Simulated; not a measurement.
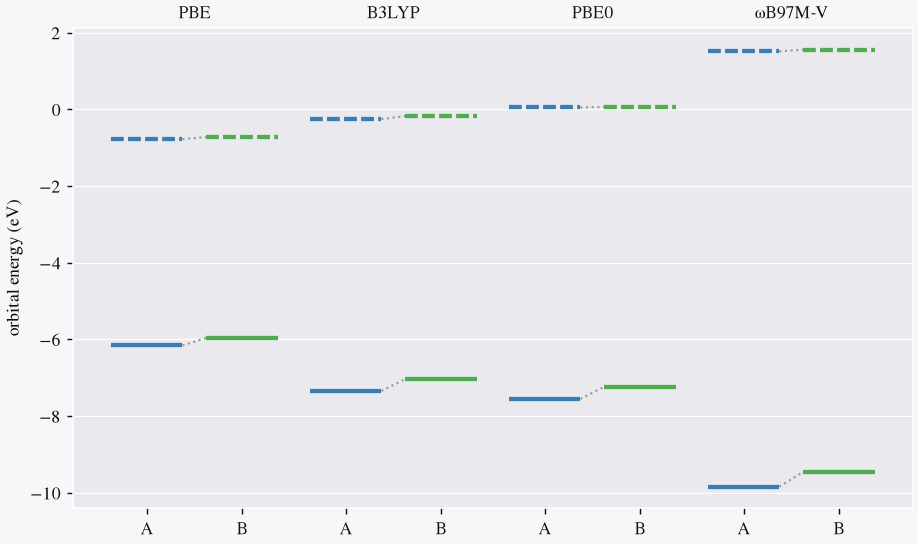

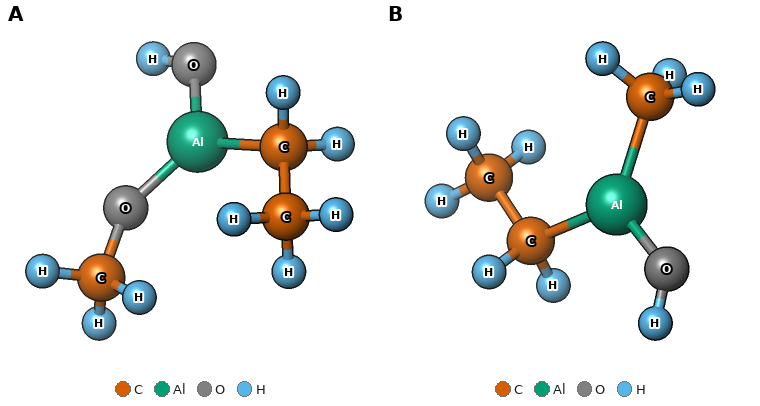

One change: A, C₃H₉AlO₂ (SMILES C[CH2][Al]([OH])[O]C), becomes B, C₃H₉AlO (SMILES C[CH2][Al]([CH3])[OH]). CH₃O (bound through O) on Al is replaced by CH₃. HOMO (solid) and LUMO (dashed) computed in def2-TZVPP at PBE0-D4/def2-TZVP geometries, both minima by their frequencies, gas phase. Empty levels above zero depend strongly on the basis.

What does the change do to HOMO and LUMO?

Answer. PBE: the HOMO rises by 0.20 eV, the LUMO rises by 0.05 eV, and the separation goes from 5.38 to 5.24 eV. B3LYP: the HOMO rises by 0.31 eV, the LUMO rises by 0.08 eV, and the separation goes from 7.09 to 6.86 eV. PBE0: the HOMO rises by 0.32 eV, the LUMO rises by 0.02 eV, and the separation goes from 7.60 to 7.30 eV. ωB97M-V: the HOMO rises by 0.38 eV, the LUMO rises by 0.04 eV, and the separation goes from 11.35 to 11.01 eV.

Do the functionals agree on the effect?

Answer. They agree on the direction for both levels; the HOMO shift lies between 0.20 and 0.38 eV and the LUMO shift between 0.02 and 0.08 eV, while the separations themselves differ by up to 6.0 eV between functionals.

Known limits of this run: one conformer of each flexible molecule.
